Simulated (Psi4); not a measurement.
# NH2O (charge +1): interaction calculation (part 1 of 2)

System: NH2O, charge +1.
Method: SAPT0/aug-cc-pVDZ, RHF (Psi4 1.11).

The geometry comes from this level: GFN2-xTB.

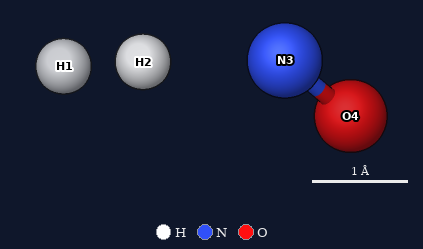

Figure 1. The structure (ball-and-stick view, seen at an oblique angle; atoms are numbered from 1 in the order of the input). Sticks are drawn by distance; a stretched bond gets none, so the picture shows separate pieces.

Input file (h2no.py)
```python
import psi4

psi4.set_memory(1600000000)
psi4.set_num_threads(1)
psi4.core.set_output_file('run.log', False)

geom = psi4.geometry("""
0 1
H      1.286020     0.909800     0.074670
H      0.494620     0.515090     0.137220
--
1 1
N     -0.859580    -0.250840     0.179050
O     -0.921060    -1.174050    -0.390940
symmetry c1
no_reorient
no_com
""")

psi4.set_options({
    'basis': 'aug-cc-pVDZ',
    'scf_type': 'df',
    'freeze_core': 'true',
})

energy_value = psi4.energy("sapt0", molecule=geom)
print(f'total energy {energy_value:.8f} hartree = {energy_value * 27.211386:.5f} eV')
```

Launch command:
```bash
python h2no.py
```

Output
```
=> Loading Basis Set <=

    Name: AUG-CC-PVDZ
    Role: ORBITAL
    Keyword: BASIS

   => Loading Basis Set <=

    Name: AUG-CC-PVDZ
    Role: ORBITAL
    Keyword: BASIS

  //>>>>>>>>>>>>>>>>>>>>>>>>>>>>>>>>>>>//
  //              Dimer HF             //
  //<<<<<<<<<<<<<<<<<<<<<<<<<<<<<<<<<<<//

   => Loading Basis Set <=

    Name: AUG-CC-PVDZ
    Role: ORBITAL
    Keyword: BASIS

         ---------------------------------------------------------
                                   SCF
                              RHF Reference
                        1 Threads,   1525 MiB Core
         ---------------------------------------------------------

  ==> Geometry <==

    Molecular point group: c1
    Full point group: C1

    Geometry (in Angstrom), charge = 1, multiplicity = 1:

       Center              X                  Y                   Z               Mass
    ------------   -----------------  -----------------  -----------------  -----------------
         H            1.286020000000     0.909800000000     0.074670000000     1.007825032230
         H            0.494620000000     0.515090000000     0.137220000000     1.007825032230
         N           -0.859580000000    -0.250840000000     0.179050000000    14.003074004430
         O           -0.921060000000    -1.174050000000    -0.390940000000    15.994914619570

  Running in c1 symmetry.

  Rotational constants: A =      3.48538  B =      0.35164  C =      0.31941 [cm^-1]
  Rotational constants: A = 104489.13287  B =  10541.76993  C =   9575.69228 [MHz]
  Nuclear repulsion =   35.009428055694571

  Charge       = 1
  Multiplicity = 1
  Electrons    = 16
  Nalpha       = 8
  Nbeta        = 8

  ==> Algorithm <==

  SCF Algorithm Type is DF.
  DIIS enabled.
  MOM disabled.
  Fractional occupation disabled.
  Guess Type is SAD.
  Energy threshold   = 1.00e-08
  Density threshold  = 1.00e-08
  Integral threshold = 1.00e-12

  ==> Primary Basis <==

  Basis Set: AUG-CC-PVDZ
    Blend: AUG-CC-PVDZ
    Number of shells: 28
    Number of basis functions: 64
    Number of Cartesian functions: 68
    Spherical Harmonics?: true
    Max angular momentum: 2

   => Loading Basis Set <=

    Name: (AUG-CC-PVDZ AUX)
    Role: JKFIT
    Keyword: DF_BASIS_SCF

  ==> Integral Setup <==

  DFHelper Memory: AOs need 0.008 GiB; user supplied 1.118 GiB.
  SCF_SUBTYPE=INCORE selected. In-core MEM_DF algorithm will be used.
  Using in-core AOs.

  ==> MemDFJK: Density-Fitted J/K Matrices <==

    J tasked:                   Yes
    K tasked:                   Yes
    wK tasked:                   No
    Memory [MiB]:              1144
    Algorithm:                 Core
    Schwarz Cutoff:           1E-12
    Mask sparsity (%):       0.0000
    Fitting Condition:        1E-10

   => Auxiliary Basis Set <=

  Basis Set: (AUG-CC-PVDZ AUX)
    Blend: AUG-CC-PVDZ-JKFIT
    Number of shells: 80
    Number of basis functions: 236
    Number of Cartesian functions: 272
    Spherical Harmonics?: true
    Max angular momentum: 3

  Minimum eigenvalue in the overlap matrix is 2.2087729836E-04.
  Reciprocal condition number of the overlap matrix is 3.5234336692E-05.
    Using symmetric orthogonalization.

  ==> Pre-Iterations <==

  SCF Guess: Superposition of Atomic Densities via on-the-fly atomic UHF (no occupation information).

   -------------------------
    Irrep   Nso     Nmo
   -------------------------
     A         64      64
   -------------------------
    Total      64      64
   -------------------------

  ==> Iterations <==

                           Total Energy        Delta E     RMS |[F,P]|

   @DF-RHF iter SAD:  -129.71563852223966   -1.29716e+02   0.00000e+00
   @DF-RHF iter   1:  -129.93885201844185   -2.23213e-01   6.00722e-03 DIIS/ADIIS
   @DF-RHF iter   2:  -130.01261040173259   -7.37584e-02   2.24227e-03 DIIS/ADIIS
   @DF-RHF iter   3:  -130.02037292731430   -7.76253e-03   1.10290e-03 DIIS/ADIIS
   @DF-RHF iter   4:  -130.02211201118615   -1.73908e-03   2.46047e-04 DIIS/ADIIS
   @DF-RHF iter   5:  -130.02229501061390   -1.82999e-04   4.84219e-05 DIIS
   @DF-RHF iter   6:  -130.02230837022063   -1.33596e-05   1.55695e-05 DIIS
   @DF-RHF iter   7:  -130.02231047806450   -2.10784e-06   7.31509e-06 DIIS
   @DF-RHF iter   8:  -130.02231110606419   -6.28000e-07   2.96565e-06 DIIS
   @DF-RHF iter   9:  -130.02231121721067   -1.11146e-07   7.41073e-07 DIIS
   @DF-RHF iter  10:  -130.02231122189403   -4.68336e-09   1.67597e-07 DIIS
   @DF-RHF iter  11:  -130.02231122211799   -2.23963e-10   5.21327e-08 DIIS
   @DF-RHF iter  12:  -130.02231122214260   -2.46132e-11   1.15419e-08 DIIS
   @DF-RHF iter  13:  -130.02231122214340   -7.95808e-13   2.56910e-09 DIIS
  Energy and wave function converged.

  ==> Post-Iterations <==

    Orbital Energies [Eh]
    ---------------------

    Doubly Occupied:

       1A    -21.177168     2A    -16.225278     3A     -2.103390
       4A     -1.331267     5A     -1.138385     6A     -1.111382
       7A     -1.102458     8A     -0.783487

    Virtual:

       9A     -0.278735    10A     -0.269638    11A     -0.105904
      12A     -0.067866    13A     -0.063413    14A     -0.056367
      15A     -0.024537    16A      0.010078    17A      0.043670
      18A      0.047585    19A      0.054764    20A      0.102842
      21A      0.108215    22A      0.152471    23A      0.170816
      24A      0.271944    25A      0.299060    26A      0.325554
      27A      0.387035    28A      0.397226    29A      0.444393
      30A      0.473617    31A      0.557332    32A      0.574555
      33A      0.612082    34A      0.664922    35A      0.720843
      36A      0.732751    37A      0.842968    38A      0.856848
      39A      0.889536    40A      0.940986    41A      0.985907
      42A      1.111199    43A      1.242289    44A      1.340574
      45A      1.374522    46A      1.392790    47A      1.403378
      48A      1.527141    49A      1.840581    50A      1.925867
      51A      2.006807    52A      2.056456    53A      2.065241
      54A      2.146239    55A      2.147227    56A      2.263149
      57A      2.513583    58A      2.999535    59A      3.156582
      60A      3.160851    61A      3.326267    62A      3.477706
      63A      3.559627    64A      3.735180

    Final Occupation by Irrep:
              A
    DOCC [     8 ]
    NA   [     8 ]
    NB   [     8 ]

  @DF-RHF Final Energy:  -130.02231122214340

   => Energetics <=

    Nuclear Repulsion Energy =             35.0094280556945705
    One-Electron Energy =                -240.1178509504715635
    Two-Electron Energy =                  75.0861116726335922
    Total Energy =                       -130.0223112221434008

Computation Completed

Properties will be evaluated at   0.000000,   0.000000,   0.000000 [a0]

Properties computed using the SCF density matrix

 Multipole Moments:

 ------------------------------------------------------------------------------------
     Multipole            Electronic (a.u.)      Nuclear  (a.u.)        Total (a.u.)
 ------------------------------------------------------------------------------------

 L = 1.  Multiply by 2.5417464519 to convert [e a0] to [Debye]
 Dipole X            :         20.8208855          -21.9300827           -1.1091972
 Dipole Y            :         17.6061975          -18.3745441           -0.7683466
 Dipole Z            :          3.0855482           -3.1412539           -0.0557057
 Magnitude           :                                                    1.3504733

 ------------------------------------------------------------------------------------

	total time  =          1 seconds =       0.02 minutes

  //>>>>>>>>>>>>>>>>>>>>>>>>>>>>>>>>>>>//
  //            Monomer A HF           //
  //<<<<<<<<<<<<<<<<<<<<<<<<<<<<<<<<<<<//

  ==> Geometry <==

    Molecular point group: c1
    Full point group: C1

    Geometry (in Angstrom), charge = 0, multiplicity = 1:

       Center              X                  Y                   Z               Mass
    ------------   -----------------  -----------------  -----------------  -----------------
         H            1.286020000000     0.909800000000     0.074670000000     1.007825032230
         H            0.494620000000     0.515090000000     0.137220000000     1.007825032230
      Gh(N)          -0.859580000000    -0.250840000000     0.179050000000    14.003074004430
      Gh(O)          -0.921060000000    -1.174050000000    -0.390940000000    15.994914619570

  Running in c1 symmetry.

  Rotational constants: A =      3.48538  B =      0.35164  C =      0.31941 [cm^-1]
  Rotational constants: A = 104489.13287  B =  10541.76993  C =   9575.69228 [MHz]
  Nuclear repulsion =    0.596875370548195

  Charge       = 0
  Multiplicity = 1
  Electrons    = 2
  Nalpha       = 1
  Nbeta        = 1

  ==> Iterations <==

                           Total Energy        Delta E     RMS |[F,P]|

   @DF-RHF iter SAD:    -0.84359443695958   -8.43594e-01   0.00000e+00
   @DF-RHF iter   1:    -1.11548644589458   -2.71892e-01   6.88597e-04 DIIS/ADIIS
   @DF-RHF iter   2:    -1.11836246097629   -2.87602e-03   1.45604e-04 DIIS/ADIIS
   @DF-RHF iter   3:    -1.11851964146280   -1.57180e-04   1.33637e-05 DIIS
   @DF-RHF iter   4:    -1.11852078919217   -1.14773e-06   4.73848e-07 DIIS
   @DF-RHF iter   5:    -1.11852079009311   -9.00934e-10   4.84606e-08 DIIS
   @DF-RHF iter   6:    -1.11852079010849   -1.53773e-11   2.71038e-09 DIIS
  Energy and wave function converged.

  ==> Post-Iterations <==

    Final Occupation by Irrep:
              A
    DOCC [     1 ]
    NA   [     1 ]
    NB   [     1 ]

  @DF-RHF Final Energy:    -1.11852079010849

   => Energetics <=

    Nuclear Repulsion Energy =              0.5968753705481951
    One-Electron Energy =                  -2.3261881207734270
    Two-Electron Energy =                   0.6107919601167464
    Total Energy =                         -1.1185207901084855

Computation Completed

Properties will be evaluated at   0.000000,   0.000000,   0.000000 [a0]

Properties computed using the SCF density matrix

 Multipole Moments:

 ------------------------------------------------------------------------------------
     Multipole            Electronic (a.u.)      Nuclear  (a.u.)        Total (a.u.)
 ------------------------------------------------------------------------------------

 L = 1.  Multiply by 2.5417464519 to convert [e a0] to [Debye]
 Dipole X            :         -3.3651119            3.3649219           -0.0001899
 Dipole Y            :         -2.6926552            2.6926519           -0.0000033
 Dipole Z            :         -0.4003353            0.4004141            0.0000788
 Magnitude           :                                                    0.0002057
```

Timing: the Psi4 run behind this (4 atoms in its input) took 3.9 s of wall time on one thread of AMD EPYC 7B13 (Zen 3). The host was shared with other jobs, which can slow a run.
